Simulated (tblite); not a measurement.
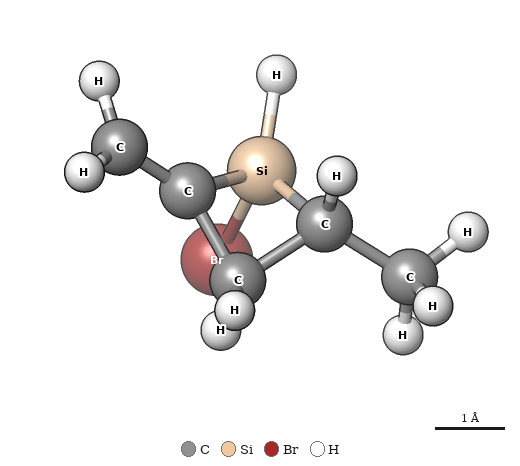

Starting structure of C₅H₉BrSi. The picture is a ball-and-stick view, seen from a free direction.

Theory: GFN2-xTB geometry optimisation, gas phase (tblite 0.8.0).

```xyz
16

C     2.0776   -1.3726   -0.7807
C     1.1428   -0.6099   -0.2153
C    -0.0712   -0.8182    0.6485
C    -0.7478    0.1978   -0.2722
C    -2.0459    0.7625    0.2053
Si    0.7766    1.2043   -0.0872
Br    1.3007    1.9357    1.9425
H     2.1085   -2.4414   -0.7223
H     2.8531   -0.8545   -1.3459
H    -0.5180   -1.8315    0.5837
H     0.0779   -0.4748    1.6935
H    -0.8675   -0.2167   -1.2945
H    -2.4200    1.5937   -0.4425
H    -2.8070   -0.0511    0.0430
H    -2.1091    1.0386    1.2587
H     1.2418    1.9471   -1.2260
```

Predict the outcome.

The largest move after the best rigid fit is that of H10, 1.49 Å. Largest moves by element: H 1.49 Å, Br 1.08 Å, C 0.86 Å, Si 0.48 Å. Near-neighbour distances that change, for instance: C4–Si6 1.836 → 1.920 Å, C5–H14 1.126 → 1.090 Å, C2–Si6 1.855 → 1.885 Å, C5–H13 1.118 → 1.089 Å. Bond angles that change, for instance: C2–C3–C4 85.4° → 99.8°, Br7–Si6–H16 118.5° → 105.2°, C2–Si6–H16 112.8° → 122.8°. Among other motions, torsion angles change about C3–C4 by about 45°, C2–C3 by about 45°, C4–Si6 by about 40°. The energy falls by 29.7 kcal/mol in 105 geometry steps.

The structure at the end:

```xyz
16

C     2.2835   -1.3389   -0.0634
C     1.1883   -0.6155   -0.2147
C    -0.2593   -1.0520   -0.1552
C    -0.9547    0.3045   -0.4297
C    -1.9049    0.7501    0.6713
Si    0.7465    1.1842   -0.5621
Br    1.1734    2.5996    1.1041
H     2.2424   -2.3996    0.1365
H     3.2677   -0.9044   -0.1248
H    -0.4901   -1.8120   -0.9031
H    -0.5194   -1.4559    0.8244
H    -1.5024    0.2805   -1.3743
H    -2.3065    1.7392    0.4564
H    -2.7402    0.0559    0.7602
H    -1.3948    0.7936    1.6323
H     1.1628    1.8796   -1.7692
```

The end point in the same view:

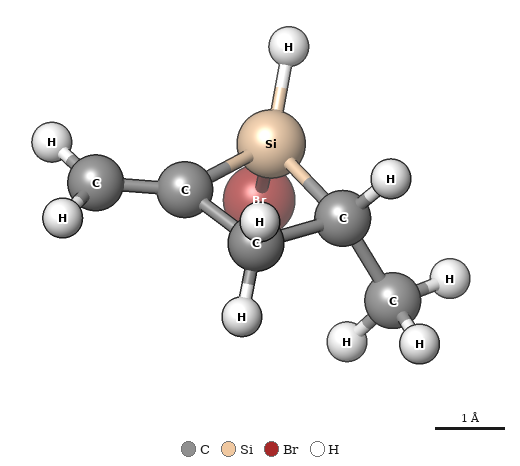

The GFN2-xTB geometry optimisation behind this (16 atoms in its input) took 0.86 s of wall time on one thread of Arm Neoverse V1, with a peak memory of 0.18 GiB. The host was shared, so the time is rough.
